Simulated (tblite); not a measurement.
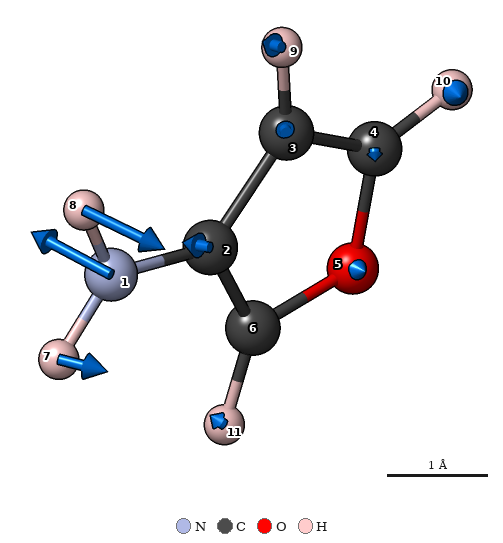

This is a relaxation of C4H5NO. The starting structure is drawn; blue arrows show the displacements, magnified 5 times. The two geometries are superimposed by the best rigid fit.

A ball-and-stick model, seen from a free direction.

The calculation used tblite, GFN2-xTB geometry optimisation, gas phase. 

Q: Describe the change and its energy.

A: Over 83 geometry steps the energy falls by 16.1 kJ/mol. N1 moves most after the best rigid fit: 0.21 Å. Largest moves by element: N 0.21 Å, H 0.19 Å, C 0.07 Å, O 0.05 Å. Some distances before and after: C4–O5 1.374 → 1.339 Å, C2–C3 1.391 → 1.424 Å, N1–C2 1.354 → 1.387 Å, C3–C4 1.382 → 1.360 Å. Bond angles that change, for instance: C2–N1–H7 123.0° → 114.0°, C2–N1–H8 122.1° → 113.7°, C3–C4–H10 135.2° → 131.6°. The run took 0.32 s on 1 thread of Intel(R) Xeon(R) Platinum 8375C CPU @ 2.90GHz (shared host).
